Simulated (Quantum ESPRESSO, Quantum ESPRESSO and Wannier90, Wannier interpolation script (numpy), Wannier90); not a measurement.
# Turning the moments of 2H ScF2 monolayer

The moments of 2H ScF2 monolayer are set along different axes. Does the Hall vector follow them, and does its size change?

Calculated with Quantum ESPRESSO and Wannier90; PBE, plane waves, spinors with spin–orbit coupling; Wannier interpolation.

## (1) The structure

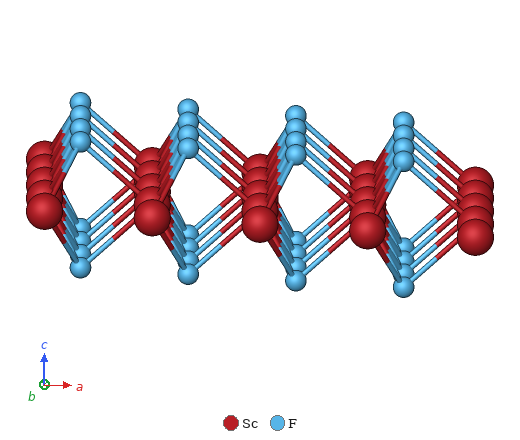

Start, viewed nearly edge on; scandium red, fluorine blue. 4×4×1 cells are drawn. Bonds to atoms that aren't drawn are left out. Some periodic images of atoms are drawn too.

The cell holds 3 atoms: 1 Sc and 2 F. Its edges and angles: a = 2.892 Å, b = 2.892 Å, c = 15.940 Å, α = 90.0°, β = 90.0°, γ = 120.0°. own sheet built from covalent radii, 13 A of vacuum; start for a relaxation. Vacuum lies along c.

 

## (2) Coarse relaxation

The built sheet is only a guess, so atoms and in-plane cell are relaxed first, cheaply: no spin–orbit coupling and a coarse mesh. The height of the cell is held.

The input, relax.in:

```
&control
  calculation = 'vc-relax', prefix = 'w', outdir = './tmp', pseudo_dir = './pseudo', forc_conv_thr = 2e-03, etot_conv_thr = 1e-5, nstep = 45
/
&system
  ibrav = 0, nat = 3, ntyp = 2
  ecutwfc = 76
  occupations = 'smearing', smearing = 'fd', degauss = 0.003675
  nspin = 2
  starting_magnetization(1) = 0.136
/
&electrons
  conv_thr = 1e-09, mixing_beta = 0.4, electron_maxstep = 100
/
&ions
/
&cell
  cell_dofree = '2Dxy', press_conv_thr = 2.0
/
CELL_PARAMETERS angstrom
 2.8919800000 0.0000000000 0.0000000000
 -1.4459900000 2.5045280000 0.0000000000
 0.0000000000 0.0000000000 15.9400000000
ATOMIC_SPECIES
 Sc 1.0 Sc.upf
 F 1.0 F.upf
ATOMIC_POSITIONS crystal
 Sc 0.0000000000 0.0000000000 0.5000000000
 F 0.3333333300 0.6666666700 0.5922228700
 F 0.3333333300 0.6666666700 0.4077771300
K_POINTS automatic
 6 6 1 0 0 0
```

Started as:

```console
$ OMP_NUM_THREADS=1 mpirun -n 4 pw.x -nk 4 -in relax.in > relax.out
```

The log of the run:

```text
[excerpt: banner, timings and solver notes left out]
Program PWSCF v.7.5 starts
     bravais-lattice index     =            0
     lattice parameter (alat)  =       5.4651  a.u.
     unit-cell volume          =     779.1231 (a.u.)^3
     number of atoms/cell      =            3
     number of atomic types    =            2
     number of electrons       =        25.00
     number of Kohn-Sham states=           17
[...]
Called by *egterg:
     Called by h_psi:
                                        0.00s GPU  (    1496 calls)
     General routines
     Parallel routines
=------------------------------------------------------------------------------=
   JOB DONE.
=------------------------------------------------------------------------------=
=------------------------------------------------------------------------------=
   JOB DONE.
=------------------------------------------------------------------------------=
[key lines of the parts left out:]
!    total energy              =    -195.78198993 Ry
total magnetization       =     1.00 Bohr mag/cell
the Fermi energy is    -0.1363 ev
convergence has been achieved in  13 iterations
```

Wall time 2.1 min (4 MPI ranks of Arm Neoverse V1, shared host).

Over 9 geometries the lattice constant goes from 2.892 to 3.075 Å and the thickness between the outer atoms from 2.94 to 2.52 Å; the total force ends at 0.0037 eV/Å.

## (3) Relaxation

A finer mesh and a tighter force limit carry the relaxation on; a new start also renews the basis for the changed cell.

The input, relax.in:

```
&control
  calculation = 'vc-relax', prefix = 'w', outdir = './tmp', pseudo_dir = './pseudo', forc_conv_thr = 4e-04, etot_conv_thr = 1e-5, nstep = 45
/
&system
  ibrav = 0, nat = 3, ntyp = 2
  ecutwfc = 76
  occupations = 'smearing', smearing = 'fd', degauss = 0.003675
  nspin = 2
  starting_magnetization(1) = 0.136
/
&electrons
  conv_thr = 1e-09, mixing_beta = 0.4, electron_maxstep = 100
/
&ions
/
&cell
  cell_dofree = '2Dxy', press_conv_thr = 0.5
/
CELL_PARAMETERS angstrom
 3.0750783885 0.0000000000 0.0000000000
 -1.5375391942 2.6630960031 0.0000000000
 0.0000000000 0.0000000000 15.9400000000
ATOMIC_SPECIES
 Sc 1.0 Sc.upf
 F 1.0 F.upf
ATOMIC_POSITIONS crystal
 Sc -0.0000000000 -0.0000000000 0.5000000000
 F 0.3333333333 0.6666666667 0.5789876181
 F 0.3333333333 0.6666666667 0.4210123819
K_POINTS automatic
 8 8 1 0 0 0
```

The log of the run:

```text
[excerpt: banner, timings and solver notes left out]
[banner, memory and clock lines left out]
     bravais-lattice index     =            0
     lattice parameter (alat)  =       5.8111  a.u.
     unit-cell volume          =     880.9027 (a.u.)^3
     number of atoms/cell      =            3
     number of atomic types    =            2
     number of electrons       =        25.00
[...]
0.00000285  -0.00000000   0.00000000            0.42       -0.00        0.00
  -0.00000000   0.00000285  -0.00000000           -0.00        0.42       -0.00
   0.00000000   0.00000000  -0.00001137            0.00        0.00       -1.67
     XML data file, charge density, pseudopotentials, collected wavefunctions
                                        0.00s GPU  (    1444 calls)
                                        0.00s GPU  (    1444 calls)
[key lines of the parts left out:]
!    total energy              =    -195.78261001 Ry
total magnetization       =     1.00 Bohr mag/cell
the Fermi energy is    -0.1600 ev
convergence has been achieved in  12 iterations
```

Wall time 2.6 min (4 MPI ranks).

Over 8 geometries the lattice constant goes from 3.075 to 3.105 Å and the thickness between the outer atoms from 2.52 to 2.51 Å; the total force ends at 0.012 eV/Å.

## (4) The state with spin–orbit coupling, Quantum ESPRESSO

Anomalous and spin Hall currents need spin–orbit coupling here, so the states are spinors from the start. The run fixes the density and the energy scale for the windows of the Wannier step. With the coupling on, the direction of the moments lowers the symmetry and decides which components may be finite.

Starting order: parallel moments, majority spin along (0.00, 0.00, 1.00).

The input, scf.in:

```
&control
  calculation = 'scf', prefix = 'w', outdir = './tmp', pseudo_dir = './pseudo'
/
&system
  ibrav = 0, nat = 3, ntyp = 2
  ecutwfc = 71
  occupations = 'smearing', smearing = 'fd', degauss = 0.003675
  nbnd = 39
  noncolin = .true., lspinorb = .true.
  starting_magnetization(1) = 0.136, angle1(1) = 0.0000, angle2(1) = 0.0000
/
&electrons
  conv_thr = 1e-09, mixing_beta = 0.4, mixing_mode = 'plain', electron_maxstep = 100
/
CELL_PARAMETERS angstrom
 3.10548737 0.00000000 0.00000000
 -1.55274369 2.68943096 0.00000000
 0.00000000 0.00000000 15.94000000
ATOMIC_SPECIES
 Sc 1.0 Sc.upf
 F 1.0 F.upf
ATOMIC_POSITIONS crystal
 Sc -0.00000000 -0.00000000 0.50000000
 F 0.33333333 0.66666667 0.57857682
 F 0.33333333 0.66666667 0.42142317
K_POINTS automatic
 8 8 1 0 0 0
```

Started as:

```console
$ OMP_NUM_THREADS=1 mpirun -n 4 pw.x -nk 4 -in scf.in > scf.out
```

The log of the run:

```text
[excerpt: banner, timings and solver notes left out]
[banner, memory and clock lines left out]
     bravais-lattice index     =            0
     lattice parameter (alat)  =       5.8685  a.u.
     unit-cell volume          =     898.4111 (a.u.)^3
     number of atoms/cell      =            3
     number of atomic types    =            2
     number of electrons       =        25.00
[...]
xc contribution           =     -38.50661881 Ry
     ewald contribution        =     272.62834952 Ry
     total magnetization       =     0.00     0.00     1.00 Bohr mag/cell
     absolute magnetization    =     1.00 Bohr mag/cell
     convergence has been achieved in  11 iterations
     XML data file, charge density, pseudopotentials, collected wavefunctions
                                        0.00s GPU  (     218 calls)
                                        0.00s GPU  (     218 calls)
[key lines of the parts left out:]
!    total energy              =    -195.76668504 Ry
the Fermi energy is    -0.1591 ev
```

The job ended after 64 s (4 MPI ranks).

This step gave:

| Item | Value |
| --- | --- |
| Fermi energy | -0.1591 eV |
| magnetization | 0, 0, 1 μB |
| absolute magnetization | 1 μB |

The run ends ferromagnetic, in the typed pattern.

## (5) States on the Wannier mesh

This interface needs every point of a uniform mesh, without symmetry, and many empty states for the outer window.

The input, nscf.in:

```
&control
  calculation = 'nscf', prefix = 'w', outdir = './tmp', pseudo_dir = './pseudo', verbosity = 'low'
/
&system
  ibrav = 0, nat = 3, ntyp = 2
  ecutwfc = 71
  occupations = 'smearing', smearing = 'fd', degauss = 0.003675
  nbnd = 102
  noncolin = .true., lspinorb = .true.
  starting_magnetization(1) = 0.136, angle1(1) = 0.0000, angle2(1) = 0.0000
  nosym = .true., noinv = .true.
/
&electrons
  conv_thr = 1e-09, mixing_beta = 0.4, mixing_mode = 'plain', electron_maxstep = 100, diago_full_acc = .true.
/
CELL_PARAMETERS angstrom
 3.10548737 0.00000000 0.00000000
 -1.55274369 2.68943096 0.00000000
 0.00000000 0.00000000 15.94000000
ATOMIC_SPECIES
 Sc 1.0 Sc.upf
 F 1.0 F.upf
ATOMIC_POSITIONS crystal
 Sc -0.00000000 -0.00000000 0.50000000
 F 0.33333333 0.66666667 0.57857682
 F 0.33333333 0.66666667 0.42142317
K_POINTS crystal
25
 0.0000000000 0.0000000000 0.0000000000 0.04000000
 0.0000000000 0.2000000000 0.0000000000 0.04000000
 0.0000000000 0.4000000000 0.0000000000 0.04000000
 ... (the rest of the uniform mesh)
```

Started as:

```console
$ OMP_NUM_THREADS=1 mpirun -n 4 pw.x -nk 4 -in nscf.in > nscf.out
```

The log of the run:

```text
[excerpt: banner, timings and solver notes left out]
[banner, memory and clock lines left out]
     bravais-lattice index     =            0
     lattice parameter (alat)  =       5.8685  a.u.
     unit-cell volume          =     898.4111 (a.u.)^3
     number of atoms/cell      =            3
     number of atomic types    =            2
     number of electrons       =        25.00
     number of Kohn-Sham states=          102
     kinetic-energy cutoff     =      71.0000  Ry
     charge density cutoff     =     284.0000  Ry
[...]
15.0563  15.1936  15.2530  15.3427  15.6581  15.8956  16.5718  16.6066
    17.3153  17.5204  17.5524  17.7043  18.0780  18.2317  18.6199  18.7227
    19.0443  19.1830  20.1948  20.2275  20.7048  20.9605  21.1053  21.2867
    21.3601  21.4919  22.5768  22.6860  23.2038  23.4218  23.9932  24.3894
    24.7233  24.8966  25.1441  25.5556  25.6140  25.6382
     the Fermi energy is    -0.1659 ev
     (compare with:    -0.1591 eV, computed in scf)
     XML data file, pseudopotentials, collected wavefunctions
                                        0.00s GPU  (     352 calls)
                                        0.00s GPU  (     352 calls)
```

Run time: 4.8 min. Hardware: 4 MPI ranks; 19 min of CPU time.

## (6) Overlaps, projections and spin matrices

Overlaps between neighbouring points give spreads and the position operator; the spin matrices serve the spin current.

The input, pw2wan.in:

```
&inputpp
  outdir = './tmp', prefix = 'w', seedname = 'w'
  write_mmn = .true., write_amn = .true., write_spn = .true., spn_formatted = .true.
/
```

Started as:

```console
$ OMP_NUM_THREADS=1 mpirun -n 4 pw2wannier90.x -in pw2wan.in > pw2wannier90.out
```

The log of the run:

```text
[excerpt: banner, timings and solver notes left out]
[banner, memory and clock lines left out]
     Reading nscf_save data
     ./tmp/w.save/
     IMPORTANT: XC functional enforced from input :
     Exchange-correlation= PBE
                           (   1   4   3   4   0   0   0)
     Any further DFT definition will be discarded
     Please, verify this is what you really want
     Reading collected, re-writing distributed wavefunctions
      Spin CASE ( non-collinear )
  Wannier mode is: standalone
  -----------------
  *** Reading nnkp
  -----------------
[...]
0.000000    0.000000    2.566425  2  1  1    1.000000
[... cut ...]
  *** Compute  A projections
  Number of local k points =       25
  AMN calculated
  ---------------
  *** Compute  M
  ---------------
  Number of local k points =       25
  MMN calculated
  ------------------
  *** Compute  Spin
  ------------------
  Number of local k points =       25
  SPIN calculated
  *** Orbital terms are not computed
  *** SHC terms are not computed
  ----------------
  *** Write bands
  ----------------
  *** Plot info is not printed
  *** Parity info is not printed
  ------------
  *** Stop pp
  ------------
     Internal routines:
     Internal routines:
```

It took 36 s on 4 MPI ranks; 2.4 min of CPU time.

## (7) Wannier90

The subspace is chosen for smoothness across the zone with the frozen states kept; with no localisation steps the functions are the projections of the trial orbitals on that subspace.

The input, w.win:

```
num_wann = 28
num_bands = 94
exclude_bands = 1-8
dis_win_max = 23.72
dis_froz_max = 2.48
dis_num_iter = 100
dis_conv_tol = 1e-7
dis_mix_ratio = 0.8
num_iter = 0
conv_tol = 1e-6
conv_window = 4
num_print_cycles = 50
guiding_centres = true
spinors = true
spn_formatted = true
write_u_matrices = true
begin projections
f=-0.000000,-0.000000,0.500000:s;d
f=0.333333,0.666667,0.578577:s;p
f=0.333333,0.666667,0.421423:s;p
end projections
begin unit_cell_cart
ang
 3.10548737 0.00000000 0.00000000
 -1.55274369 2.68943096 0.00000000
 0.00000000 0.00000000 15.94000000
end unit_cell_cart
begin atoms_frac
Sc -0.00000000 -0.00000000 0.50000000
F 0.33333333 0.66666667 0.57857682
F 0.33333333 0.66666667 0.42142317
end atoms_frac
mp_grid = 5 5 1
begin kpoints
 0.0000000000 0.0000000000 0.0000000000
 0.0000000000 0.2000000000 0.0000000000
 0.0000000000 0.4000000000 0.0000000000
 ... (the rest of the uniform mesh)
end kpoints
```

Started as:

```console
$ OMP_NUM_THREADS=1 mpirun -n 4 wannier90.x w > wannier90.out
```

The log of the run:

```text
[excerpt: banners, tables of k-points and intermediate centres left out]
                                    SYSTEM
                                    ------
                              Lattice Vectors (Ang)
                    a_1     3.105487   0.000000   0.000000
                    a_2    -1.552744   2.689431   0.000000
                    a_3     0.000000   0.000000  15.940000
                   Unit Cell Volume:     133.13078  (Ang^3)
                        Reciprocal-Space Vectors (Ang^-1)
                    b_1     2.023253   1.168125  -0.000000
[...]
 All done: wannier90 exiting
```

Wannier90's subspace iteration was stopped at its cap, which is common practice; the check of the interpolation is the first test of the model.

This step gave:

| Property | Result |
| --- | --- |
| gauge-invariant spread | 20.96 Å² |
| diagonal spread | 0.1004 Å² |
| off-diagonal spread | 4.955 Å² |
| total spread | 26.01 Å² |

Interpolated by postw90 (geninterp) along a path through the zone, the model misses the run's bands near the Fermi energy by 44 meV r.m.s. (195 meV at most).

(Part 1 of 2 ends here.)

[Logs and program files are shortened in this print: banners, set-up blocks, solver, clock and traceback lines can be left out without a mark of their own.]

[Logs are printed without paths, hosts, clocks, repeated set-up lines and the standing remarks that a program may print on its own settings, such as how far it seeks lower states.]

[Hosts, paths, dates, database ids (printed as entryN), source tags and the programs' standing remarks are cut or masked in the printed files.]

[Where a cell is said to come from a database of computed structures, the database is the Materials Project.]

[Lattice constants of own cells that a recipe calls measured were typed without a cited source.]
